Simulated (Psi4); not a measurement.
GaNH₃: single-point calculation

GaNH₃, multiplicity 2, computed with OREMP2/aug-pcseg-0, ROHF (Psi4 1.11).

The geometry comes from this level: PBE0-D4/def2-TZVP.

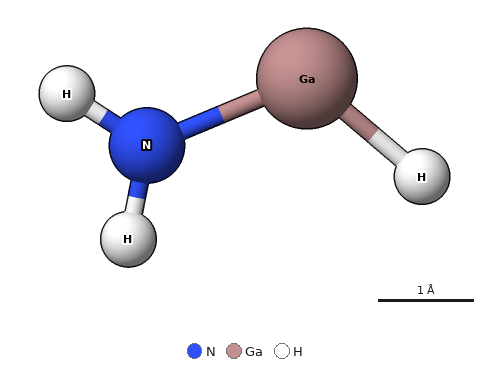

The input geometry (ball-and-stick view, seen on its broad side). Sticks mark near contacts.

Key numbers

- outcome: converged
- total energy: −1976.999107 hartree
- SCF energy: −1976.813774 hartree
- MP2 energy: −1976.983679 hartree
- correlation energy: −0.185333 hartree
- basis functions: 48
- hardware: 1 thread of Intel Xeon @ 2.50GHz (Skylake/Cascade Lake), 64 GiB of memory available, shared host
- wall time: 13 s
- peak memory: 0.2 GiB

The input (job.py)
```python
import psi4

psi4.set_memory('1600 MB')
psi4.set_num_threads(1)
psi4.core.set_output_file('output.dat', False)

mol = psi4.geometry("""
0 2
N     -0.40043297    -1.29257267     0.12226528
Ga     1.54107165     1.47946658     0.78801579
H     -1.78919269    -1.32526493    -1.18126780
H     -0.21769645    -2.96554721     1.00533430
H      0.96035882     3.96445644    -0.81277121
units bohr
""")

psi4.set_options(dict(basis='aug-pcseg-0', reference='rohf', scf_type='df', cc_type='df'))

result = psi4.energy('oremp2')
print('E =', round(result, 9))
```

Launch command:
```bash
python job.py
```

Output
```
For method 'OREMP2', SCF Algorithm Type (re)set to DISK_DF.

   => Loading Basis Set <=

    Name: AUG-PCSEG-0
    Role: ORBITAL
    Keyword: BASIS

         ---------------------------------------------------------
                                   SCF
                             ROHF Reference
                        1 Threads,   1525 MiB Core
         ---------------------------------------------------------

  ==> Geometry <==

    Molecular point group: c1
    Full point group: C1

    Geometry (in Bohr), charge = 0, multiplicity = 2:

       Center              X                  Y                   Z               Mass
    ------------   -----------------  -----------------  -----------------  -----------------
         N           -1.558720075679    -2.264557767917    -0.517975903059    14.003074004430
         GA           0.382784544321     0.507481482083     0.147774606941    68.925573500000
         H           -2.947479795679    -2.297250027917    -1.821508983059     1.007825032230
         H           -1.375983555679    -3.937532307917     0.365093116941     1.007825032230
         H           -0.197928285679     2.992471342083    -1.453012393059     1.007825032230

  Running in c1 symmetry.

  Rotational constants: A =      5.00857  B =      0.34756  C =      0.32501 [cm^-1]
  Rotational constants: A = 150153.08490  B =  10419.73454  C =   9743.58768 [MHz]
  Nuclear repulsion =   95.419926978700360

  Charge       = 0
  Multiplicity = 2
  Electrons    = 41
  Nalpha       = 21
  Nbeta        = 20

  ==> Algorithm <==

  SCF Algorithm Type is DISK_DF.
  DIIS enabled.
  MOM disabled.
  Fractional occupation disabled.
  Guess Type is SAD.
  Energy threshold   = 1.00e-08
  Density threshold  = 1.00e-08
  Integral threshold = 1.00e-12

  ==> Primary Basis <==

  Basis Set: AUG-PCSEG-0
    Blend: AUG-PCSEG-0
    Number of shells: 28
    Number of basis functions: 48
    Number of Cartesian functions: 49
    Spherical Harmonics?: true
    Max angular momentum: 2

   => Loading Basis Set <=

    Name: (AUG-PCSEG-0 AUX)
    Role: JKFIT
    Keyword: DF_BASIS_SCF

  ==> Integral Setup <==

  ==> DiskDFJK: Density-Fitted J/K Matrices <==

    J tasked:                  Yes
    K tasked:                  Yes
    wK tasked:                  No
    Integrals threads:           1
    Memory [MiB]:             1144
    Algorithm:                Core
    Integral Cache:           SAVE
    Schwarz Cutoff:          1E-12
    Fitting Condition:       1E-10

   => Auxiliary Basis Set <=

  Basis Set: (AUG-PCSEG-0 AUX)
    Blend: DEF2-UNIVERSAL-JKFIT
    Number of shells: 103
    Number of basis functions: 397
    Number of Cartesian functions: 524
    Spherical Harmonics?: true
    Max angular momentum: 5

  Minimum eigenvalue in the overlap matrix is 5.1983521534E-03.
  Reciprocal condition number of the overlap matrix is 7.3909581544E-04.
    Using symmetric orthogonalization.

  ==> Pre-Iterations <==

  SCF Guess: Superposition of Atomic Densities via on-the-fly atomic UHF (no occupation information).

   -------------------------
    Irrep   Nso     Nmo
   -------------------------
     A         48      48
   -------------------------
    Total      48      48
   -------------------------

  ==> Iterations <==

                           Total Energy        Delta E     RMS |[F,P]|

   @DF-ROHF iter SAD: -1971.90986894598564   -1.97191e+03   0.00000e+00
   @DF-ROHF iter   1: -1976.14006291552869   -4.23019e+00   1.86081e-02 DIIS
   @DF-ROHF iter   2: -1976.59655629331382   -4.56493e-01   4.82975e-03 DIIS
   @DF-ROHF iter   3: -1976.79967411884900   -2.03118e-01   1.49074e-03 DIIS
   @DF-ROHF iter   4: -1976.81189905433257   -1.22249e-02   5.59612e-04 DIIS
   @DF-ROHF iter   5: -1976.81341702521786   -1.51797e-03   2.60780e-04 DIIS
   @DF-ROHF iter   6: -1976.81375175240282   -3.34727e-04   5.72131e-05 DIIS
   @DF-ROHF iter   7: -1976.81377241377822   -2.06614e-05   1.16570e-05 DIIS
   @DF-ROHF iter   8: -1976.81377340915878   -9.95381e-07   3.72344e-06 DIIS
   @DF-ROHF iter   9: -1976.81377351540959   -1.06251e-07   1.13596e-06 DIIS
   @DF-ROHF iter  10: -1976.81377352751633   -1.21067e-08   2.71291e-07 DIIS
   @DF-ROHF iter  11: -1976.81377352815662   -6.40284e-10   5.69695e-08 DIIS
   @DF-ROHF iter  12: -1976.81377352818254   -2.59206e-11   1.14554e-08 DIIS
   @DF-ROHF iter  13: -1976.81377352818299   -4.54747e-13   2.93848e-09 DIIS
  Energy and wave function converged.

  ==> Post-Iterations <==

    Orbital Energies [Eh]
    ---------------------

    Doubly Occupied:

       1A   -378.649901     2A    -47.690435     3A    -42.556954
       4A    -42.555807     5A    -42.554837     6A    -15.538921
       7A     -6.335541     8A     -4.539544     9A     -4.537196
      10A     -4.535903    11A     -1.236487    12A     -1.229291
      13A     -1.229075    14A     -1.227914    15A     -1.223806
      16A     -1.091172    17A     -0.642425    18A     -0.599267
      19A     -0.462636    20A     -0.398171

    Singly Occupied:

      21A     -0.128496

    Virtual:

      22A      0.038196    23A      0.047079    24A      0.055428
      25A      0.068626    26A      0.087964    27A      0.094219
      28A      0.126951    29A      0.136470    30A      0.222709
      31A      0.245646    32A      0.263680    33A      0.269258
      34A      0.297115    35A      0.311509    36A      0.373514
      37A      0.423163    38A      0.467646    39A      0.977101
      40A      1.027528    41A      1.084663    42A      1.135365
      43A      1.233822    44A      1.259465    45A      1.352646
      46A      1.626986    47A      1.666568    48A      1.801862

    Final Occupation by Irrep:
              A
    DOCC [    20 ]
    SOCC [     1 ]
    NA   [    21 ]
    NB   [    20 ]

  @DF-ROHF Final Energy: -1976.81377352818299

   => Energetics <=

    Nuclear Repulsion Energy =             95.4199269787003601
    One-Electron Energy =               -2946.4920900199012976
    Two-Electron Energy =                 874.2583895130178462
    Total Energy =                      -1976.8137735281829919

Computation Completed

Properties will be evaluated at   0.000000,   0.000000,   0.000000 [a0]

Properties computed using the SCF density matrix

 Multipole Moments:

 ------------------------------------------------------------------------------------
     Multipole            Electronic (a.u.)      Nuclear  (a.u.)        Total (a.u.)
 ------------------------------------------------------------------------------------

 L = 1.  Multiply by 2.5417464519 to convert [e a0] to [Debye]
 Dipole X            :          3.5412921           -3.5661113           -0.0248191
 Dipole Y            :          3.0764896           -3.3622894           -0.2857999
 Dipole Z            :          2.0513542           -1.9542468            0.0971074
 Magnitude           :                                                    0.3028653

 ------------------------------------------------------------------------------------

	total time  =          1 seconds =       0.02 minutes
  Constructing Basis Sets for DFOCC...

   => Loading Basis Set <=

    Name: (AUG-PCSEG-0 AUX)
    Role: JKFIT
    Keyword: DF_BASIS_SCF

   => Loading Basis Set <=

    Name: (AUG-PCSEG-0 AUX)
    Role: RIFIT
    Keyword: DF_BASIS_CC

  Module DFOCC Options:
  ----------------------------------------------------------------------------
  ACTIVE                        => (empty)
  BASIS_RELATIVISTIC            => (empty)
  BENCH                         => (empty)
  CC_DIIS_MAX_VECS              => (empty)
  CC_DIIS_MIN_VECS              => (empty)
  CC_LAMBDA                     => (empty)
  CC_MAXITER                    => (empty)
  CC_TYPE                       => DF              !
  CHOLESKY                      => FALSE           !
  CHOLESKY_TOLERANCE            => (empty)
  CI_TYPE                       => (empty)
  COMPUT_S2                     => (empty)
  CUBEPROP_BASIS_FUNCTIONS      => (empty)
  CUBEPROP_FILEPATH             => (empty)
  CUBEPROP_ISOCONTOUR_THRESHOLD => (empty)
  CUBEPROP_ORBITALS             => (empty)
  CUBEPROP_TASKS                => (empty)
  CUBIC_BASIS_TOLERANCE         => (empty)
  CUBIC_BLOCK_MAX_POINTS        => (empty)
  CUBIC_GRID_OVERAGE            => (empty)
  CUBIC_GRID_SPACING            => (empty)
  CUTOFF                        => (empty)
  DDX                           => (empty)
  DEBUG                         => (empty)
  DERTYPE                       => (empty)
  DF_BASIS_CC                   => (empty)
  DIE_IF_NOT_CONVERGED          => (empty)
  DKH_ORDER                     => (empty)
  DOCC                          => (empty)
  DO_DIIS                       => (empty)
  DO_LEVEL_SHIFT                => (empty)
  DO_SCS                        => FALSE           !
  DO_SOS                        => FALSE           !
  E3_SCALE                      => (empty)
  EKT_IP                        => (empty)
  EXTERNAL_POTENTIAL_SYMMETRY   => (empty)
  E_CONVERGENCE                 => 1e-06           !
  FREEZE_CORE                   => (empty)
  FREEZE_CORE_POLICY            => (empty)
  FROZEN_DOCC                   => (empty)
  FROZEN_UOCC                   => (empty)
  HESS_TYPE                     => (empty)
  INTEGRAL_CUTOFF               => (empty)
  INTEGRAL_PACKAGE              => (empty)
  LEVEL_SHIFT                   => (empty)
  LINEQ_SOLVER                  => (empty)
  LITERAL_CFOUR                 => (empty)
  LS_THC_BASIS_TOLERANCE        => (empty)
  LS_THC_DF                     => (empty)
  LS_THC_PRUNING_SCHEME         => (empty)
  LS_THC_RADIAL_POINTS          => (empty)
  LS_THC_SPHERICAL_POINTS       => (empty)
  LS_THC_S_EPSILON              => (empty)
  LS_THC_WEIGHTS_TOLERANCE      => (empty)
  MAT_NUM_COLUMN_PRINT          => (empty)
  MAX_MOGRAD_CONVERGENCE        => (empty)
  MAX_RADIAL_MOMENT             => (empty)
  MBIS_D_CONVERGENCE            => (empty)
  MBIS_MAXITER                  => (empty)
  MBIS_PRUNING_SCHEME           => (empty)
  MBIS_RADIAL_POINTS            => (empty)
  MBIS_SPHERICAL_POINTS         => (empty)
  MOLDEN_WITH_VIRTUAL           => (empty)
  MOLDEN_WRITE                  => (empty)
  MO_DIIS_NUM_VECS              => (empty)
  MO_MAXITER                    => (empty)
  MO_STEP_MAX                   => (empty)
  MP2_AMP_TYPE                  => (empty)
  MP2_OS_SCALE                  => (empty)
  MP2_SOS_SCALE                 => (empty)
  MP2_SOS_SCALE2                => (empty)
  MP2_SS_SCALE                  => (empty)
  MP2_TYPE                      => (empty)
  MP_TYPE                       => (empty)
  NAT_ORBS                      => FALSE           !
  NUM_FROZEN_DOCC               => (empty)
  NUM_FROZEN_UOCC               => (empty)
  NUM_GPUS                      => (empty)
  OCC_ORBS_PRINT                => (empty)
  OEPROP                        => (empty)
  OO_SCALE                      => (empty)
  OPT_METHOD                    => (empty)
  ORBITAL_OPTIMIZER_PACKAGE     => (empty)
  ORB_OPT                       => TRUE            !
  ORB_RESP_SOLVER               => (empty)
  ORTH_TYPE                     => (empty)
  PARENT_SYMMETRY               => (empty)
  PCG_BETA_TYPE                 => (empty)
  PCG_CONVERGENCE               => (empty)
  PCG_MAXITER                   => (empty)
  PCM                           => (empty)
  PE                            => (empty)
  PPL_TYPE                      => (empty)
  PRINT                         => (empty)
  PRINT_NOONS                   => (empty)
  PROPERTIES                    => (empty)
  PROPERTIES_ORIGIN             => (empty)
  PUREAM                        => (empty)
  QCHF                          => (empty)
  QC_MODULE                     => (empty)
  RAS1                          => (empty)
  RAS2                          => (empty)
  RAS3                          => (empty)
  RAS4                          => (empty)
  READ_SCF_3INDEX               => (empty)
  REGULARIZATION                => (empty)
  REG_PARAM                     => (empty)
  RELATIVISTIC                  => (empty)
  REMP_A                        => (empty)
  RESTRICTED_DOCC               => (empty)
  RESTRICTED_UOCC               => (empty)
  RMS_MOGRAD_CONVERGENCE        => (empty)
  R_CONVERGENCE                 => (empty)
  SCF_TYPE                      => DISK_DF         !
  SCREENING                     => (empty)
  SCS_TYPE                      => (empty)
  SOCC                          => (empty)
  SOS_TYPE                      => (empty)
  TRIPLES_IABC_TYPE             => (empty)
  WFN                           => (empty)
  WFN_TYPE                      => DF-OREMP        !
  WRITER_FILE_LABEL             => (empty)
  ZORA_BASIS_TOLERANCE          => (empty)
  ZORA_NR_DEBUG                 => (empty)
  ZORA_PRUNING_SCHEME           => (empty)
  ZORA_RADIAL_POINTS            => (empty)
  ZORA_SPHERICAL_POINTS         => (empty)

	Warning: cc_lambda option is changed to TRUE
	For this residual convergence, default PCG convergence is:     1.00e-07
	For this energy convergence, default RMS orbital gradient is:     3.16e-07
	For this energy convergence, default MAX orbital gradient is:     2.00e-06

 ==============================================================================
 ==============================================================================
 ==============================================================================

                     DF-OREMP

 ==============================================================================
 ==============================================================================
 ==============================================================================

	MO Hessian type is changed to 'APPROX_DIAG'
	MO spaces...

	 FC   AOCC   BOCC  AVIR   BVIR   FV
	------------------------------------------
	  0    21    20    27     28     0
	Reading DF integrals from disk ...
	Number of basis functions in the DF-HF basis: 397
	Number of basis functions in the DF-CC basis: 217

	Total memory requirement for DF+CC int:     12.69 MB

	Computing DF-MP2 energy using SCF MOs (DF-ROHF-MP2)...
	=======================================================================
	Nuclear Repulsion Energy (a.u.)    :    95.41992697870036
	DF-HF Energy (a.u.)                : -1976.81377352818299
	REF Energy (a.u.)                  : -1976.81377352818299
	Alpha-Alpha Contribution (a.u.)    :    -0.02000835099121
	Alpha-Beta Contribution (a.u.)     :    -0.13071675866002
	Beta-Beta Contribution (a.u.)      :    -0.01863730155209
	Scaled_SS Correlation Energy (a.u.):    -0.01288188418110
	Scaled_OS Correlation Energy (a.u.):    -0.15686011039202
	DF-SCS-MP2 Total Energy (a.u.)     : -1976.98351552275631
	DF-SOS-MP2 Total Energy (a.u.)     : -1976.98370531444107
	DF-SCSN-MP2 Total Energy (a.u.)    : -1976.88178987665924
	DF-MP2 Singles Energy (a.u.)       :    -0.00054271058747
	DF-MP2 Doubles Energy (a.u.)       :    -0.16936241120331
	DF-MP2 Correlation Energy (a.u.)   :    -0.16990512179078
	DF-MP2 Total Energy (a.u.)         : -1976.98367864997385
	=======================================================================
	Using A=     0.15 as REMP mixing parameter

	Number of alpha independent-pairs:567
	Number of beta independent-pairs :560

 ==============================================================================
 ================ Performing DF-OREMP iterations... ===========================
 ==============================================================================
	            Minimizing DF-REMP-L Functional
	            ------------------------------
 Iter       E_total           DE           RMS MO Grad      MAX MO Grad      RMS T2
 ----    ---------------    ----------     -----------      -----------     ----------
	successfully fired up coupled DIIS...
   1     -1976.9976854623     -1.98e+03       1.15e-03         8.68e-03        7.04e-05
   2     -1976.9987202577     -1.03e-03       5.87e-04         5.68e-03        2.78e-05
   3     -1976.9990026365     -2.82e-04       4.32e-04         3.61e-03        8.71e-06
   4     -1976.9990709623     -6.83e-05       1.87e-04         1.75e-03        4.03e-06
   5     -1976.9990993159     -2.84e-05       7.56e-05         8.76e-04        1.72e-06
   6     -1976.9991062355     -6.92e-06       2.28e-05         2.42e-04        5.70e-07
   7     -1976.9991068262     -5.91e-07       7.56e-06         4.93e-05        1.69e-07
   8     -1976.9991068574     -3.13e-08       2.83e-06         2.06e-05        7.57e-08
   9     -1976.9991068620     -4.53e-09       8.20e-07         5.97e-06        3.20e-08
  10     -1976.9991068625     -5.10e-10       2.18e-07         2.07e-06        1.27e-08
  11     -1976.9991068625     -6.05e-11       1.28e-07         1.19e-06        4.99e-09

 ==============================================================================
 ======================== DF-OREMP ITERATIONS ARE CONVERGED ===================
 ==============================================================================

	Computing DF-REMP energy using optimized MOs...
	=======================================================================
	Nuclear Repulsion Energy (a.u.)    :    95.41992697870036
	SCF Energy (a.u.)                  : -1976.81377352818299
	REF Energy (a.u.)                  : -1976.81134829465600
	Alpha-Alpha Contribution (a.u.)    :    -0.01873525178934
	Alpha-Beta Contribution (a.u.)     :    -0.15227822959083
	Beta-Beta Contribution (a.u.)      :    -0.01674507551971
	DF-REMP Correlation Energy (a.u.)  :    -0.18775855689988
	DF-REMP Total Energy (a.u.)        : -1976.98367864997385
	=======================================================================

	=======================================================================
	================ DF-OREMP FINAL RESULTS ===============================
	=======================================================================
	Nuclear Repulsion Energy (a.u.)    :    95.41992697870036
	DF-HF Energy (a.u.)                : -1976.81377352818299
	REF Energy (a.u.)                  : -1976.81134829465600
	DF-OREMP Correlation Energy (a.u.) :    -0.18533333435221
	Edforemp - Eref (a.u.)             :    -0.18775856787920
	DF-OREMP Total Energy (a.u.)       : -1976.99910686253520
	=======================================================================

	total time  =         10 seconds =       0.17 minutes
```

Standard output
```
E = -1976.999106863
```
